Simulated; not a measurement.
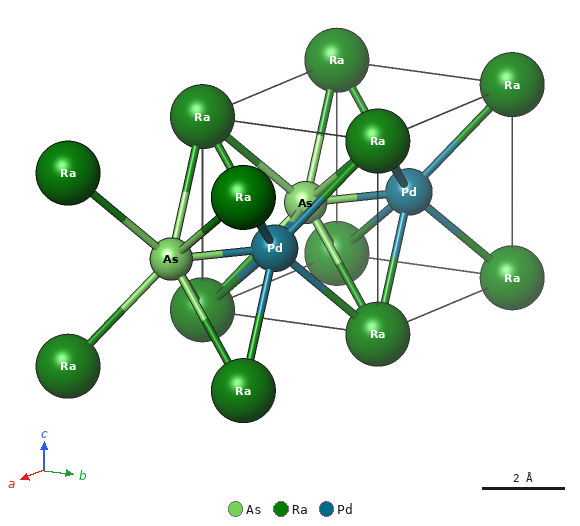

Crystalline RaAsPd (built on the BaAsPd-type type) (coarse preliminary run), before the relaxation. Style: ball-and-stick. Shown: the cell of the calculation, repeated 2 × 1 × 1 with one cell outlined, from a free direction.

Case: volume 30.742 Å^3/atom.

All numbers below come from an electronic-structure code, DFT PBEsol, scalar-relativistic, plane waves, PAW.

Input
```yaml
crystal:
  lattice:
    - [4.4852068794, -1.0e-10, 0.0]
    - [-2.2426034396, 3.8843030989, 0.0]
    - [0.0, 0.0, 5.2936688301]
  atoms:
    - { symbol: As, position: [0.6666666667, 0.3333333333, 0.5] }
    - { symbol: Ra, position: [0.0, 0.0, 0.0] }
    - { symbol: Pd, position: [0.3333333333, 0.6666666667, 0.5] }
basis:
  ecutwfc: 600
  ecutrho_ratio: 5
kpoints:
  mp_grid: { grid: [4, 4, 4] }
hamiltonian:
  xc: pbesol
scf:
  occupations: { method: gaussian, width: 0.05 }
output:
  forces: true
  stress: true
  eigenvalues: true
relax:
  f_tol: 0.04
  max_steps: 40
  cell: { stress_tol: 0.4, fix: [volume] }
```

Command:
```bash
dft run input.yaml --threads 4 --pin off --max-ram 4096MiB --backend cpu --events-out ev --progress --plain --runs-dir out
```

Predict the outcome.

The atoms keep their places relative to the cell (all moves are under 0.005 Å). The drawn cell changes at constant volume: a = b 4.485 → 4.498 Å (+0.3 %), c 5.294 → 5.264 Å (−0.6 %). Among the contacts that change: As1–Pd3 2.590 → 2.597 Å, Ra2–Pd3 3.703 → 3.697 Å, As1–Ra2 3.703 → 3.697 Å. The space group stays P-6m2 (No. 187). After 1 accepted move (2 points after the start) the energy has fallen by 1.1 meV per cell of the calculation. All forces vanish by symmetry, so only the cell relaxes. The pressure goes from −6.37 to −6.43 GPa. The SCF was repeated once at an unchanged geometry on a basis and grid sized afresh for the cell, which shifted the energy by less than 0.05 meV per cell of the calculation at most. The run took of the order of 17 core-seconds on a shared host.

History of the run:

```tsv
step	E − E(0), meV/atom	pressure, GPa	note
0	0.00	-6.37	
1	-0.35	-6.43	
2	-0.35	-6.43	same geometry, new basis
```

Final geometry:

```xyz
3
Lattice="4.4978 0.0000 0.0000 -2.2489 3.8952 0.0000 0.0000 0.0000 5.2641" Properties=species:S:1:pos:R:3 pbc="T T T"
As    2.2489    1.2984    2.6321
Ra    2.2489    3.8952    5.2641
Pd    0.0000    2.5968    2.6321
```
